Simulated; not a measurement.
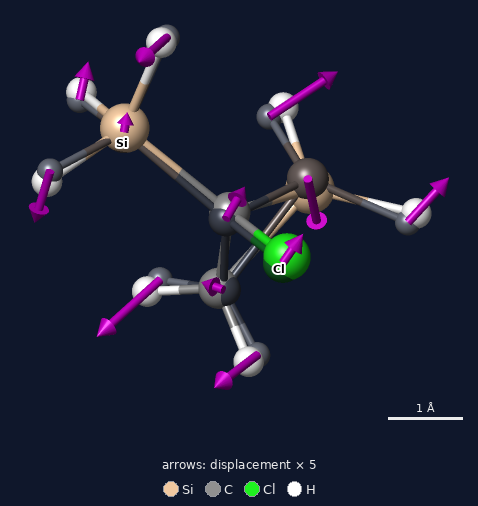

This is a relaxation of C2H7ClSi2 (coarse preliminary run). The starting structure is drawn faded, the final one solid; purple arrows show the displacements, 5 times their true length. The two geometries are superimposed by the best rigid fit.

Style: ball-and-stick. Shown from a free direction.

The start comes from a force field.

These are results of RKS PBE-D4/def2-SVP, not measurements. Set-up: force threshold 0.03 eV/Å; at most 200 steps.

### What did the optimiser do to the structure, and how much energy did it gain?

The atom that moves furthest after the best rigid fit is a Si atom (0.26 Å). By element the largest moves are Si 0.26 Å, H 0.26 Å, C 0.12 Å, Cl 0.10 Å. Near-neighbour distances that change, for instance: C–H 1.006 → 1.104 Å, C–Cl 1.735 → 1.806 Å, H–Si 1.439 → 1.506 Å, C–Si 1.845 → 1.898 Å. Bond angles that change, for instance: C–Si–H 104.2° → 118.0°, Si–C–H 108.5° → 121.4°, C–Si–H 108.6° → 120.1°. The energy falls by 15.2 kcal/mol in 6 accepted moves (7 points after the start). Largest force component: 4.9 eV/Å at the start, 0.029 eV/Å at the end. The line search rejected the trial step at point 6 of the run, counted from 0.

Cost: the run behind this (12 atoms in its input) took 13 s (wall time) on 4 threads of Arm Neoverse V1. Launch command: `dft run in.yaml --threads 4 --pin off --events-out ev --progress --plain --max-ram 10444MiB`. The host was shared with other jobs. The program was a development build.
